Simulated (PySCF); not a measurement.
## A study: C5H5N, SMILES `c1ccncc1`

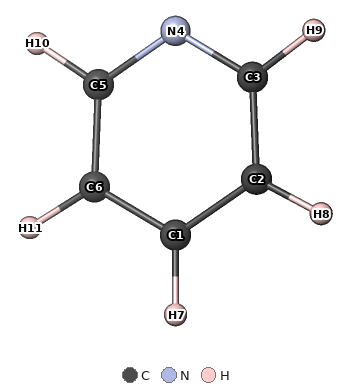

The molecule, with its atoms numbered as below. No frequency check shows the geometry to be a minimum.

Coordinates in Å:

```
C1      -0.0024    1.3736    0.0000
C2      -1.1932    0.6649    0.0000
C3      -1.1321   -0.7208    0.0000
N4       0.0025   -1.3989    0.0000
C5       1.1345   -0.7170    0.0000
C6       1.1909    0.6689    0.0000
H7      -0.0043    2.4544    0.0000
H8      -2.1449    1.1736    0.0000
H9      -2.0334   -1.3205    0.0000
H10      2.0379   -1.3136    0.0000
H11      2.1409    1.1809    0.0000
```

### 1. Magnetic shielding

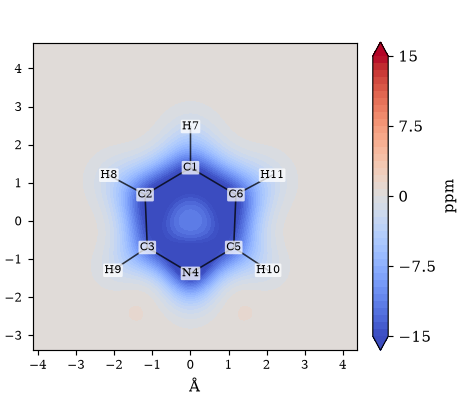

Isotropic NICS 1.0 Å above the plane of the 6-membered ring C1/C2/C3/N4/C5/C6; GIAO shieldings; atoms are projected onto the map; negative values mean shielding.

Computed with PySCF, PBE0/6-31G*, geometry: GFN2-xTB.

Classify the ring and give its NICS values.

Answer. It is strongly diatropic (aromatic): NICS(0) = −8.0, NICS(1) = −11.3, NICS(1)zz = −29.2 ppm.

### 2. The π system

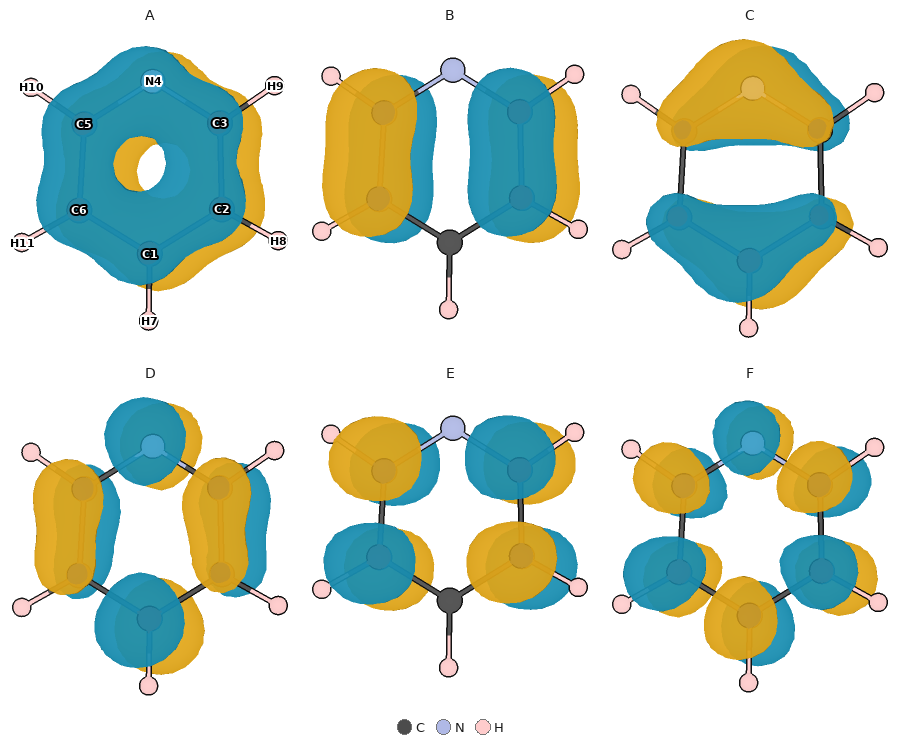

Natural orbitals of the π active space, CASSCF(6,6), singlet state, in order of falling occupation.

PySCF calculation, 6-31G* basis, gas phase; geometry: GFN2-xTB.

What are the natural occupation numbers?

Answer. A 1.96, B 1.90, C 1.90, D 0.10, E 0.10, F 0.04.

How multiconfigurational is the state?

Answer. The leading determinant weighs 0.89; the effective number of unpaired electrons, Σ n²(2−n)², is 0.15; the most occupied of the weakly occupied orbitals holds 0.10 e, as in an ordinary closed-shell π system. The active space lowers the energy by 2.07 eV against Hartree–Fock.

Where does the lowest triplet lie relative to the singlet, at this geometry and within this active space?

Answer. 4.64 eV above it by strongly contracted NEVPT2 (+4.08 eV by CASSCF); a small basis tends to put such gaps a few tenths of an eV too high. This is a vertical energy for π states alone; a state that uses lone pairs or σ orbitals may lie lower.

### 3. Stretching a bond

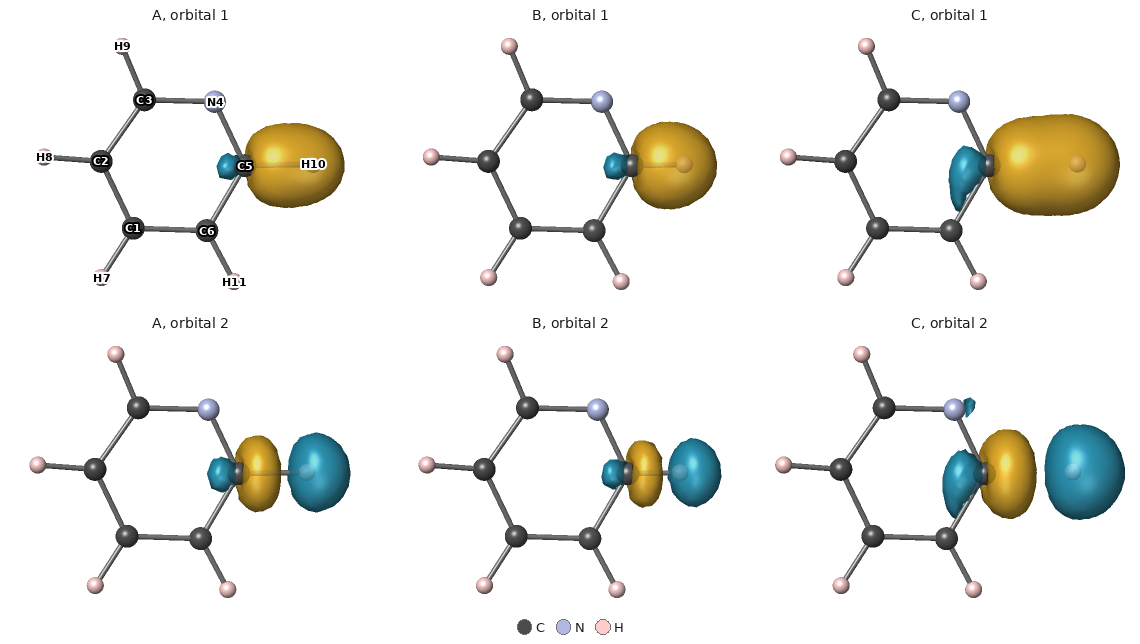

Rigid stretch of the C5–H10 bond. The two CASSCF(2,2) natural orbitals nearest half filling (orbital 1 the more occupied).

Computed with PySCF, def2-SVP basis, geometry: GFN2-xTB.

The columns are at 0.98, 1.28 and 1.66 Å, in some order. Assign them, and give the occupations.

Answer. A: 1.28 Å, occupations 1.97 and 0.03. B: 0.98 Å, occupations 1.99 and 0.01. C: 1.66 Å, occupations 1.91 and 0.09.

UHF's ⟨S²⟩ passes 1 along the scan (up to 1.56), so it also polarises electrons outside the stretched bond; its energy lowering isn't due to that bond alone.

UHF already breaks spin symmetry near equilibrium here (⟨S²⟩ = 0.39 at 1.07 Å), for reasons apart from this bond.

How much energy does the stretch cost?

Answer. By CASSCF, 4.5 eV from the lowest point of the scan (1.07 Å) to 3.00 Å; RHF gives 7.6 eV from its own lowest point. The fragments aren't relaxed and dynamic correlation is missing, so this isn't a bond dissociation energy.

Run times: 3 timed runs behind this (inputs of 11 atoms) took 20 s to 4.8 min of wall time each, on one thread of Intel Xeon Platinum 8259CL (Skylake/Cascade Lake). The hosts were shared with other jobs.
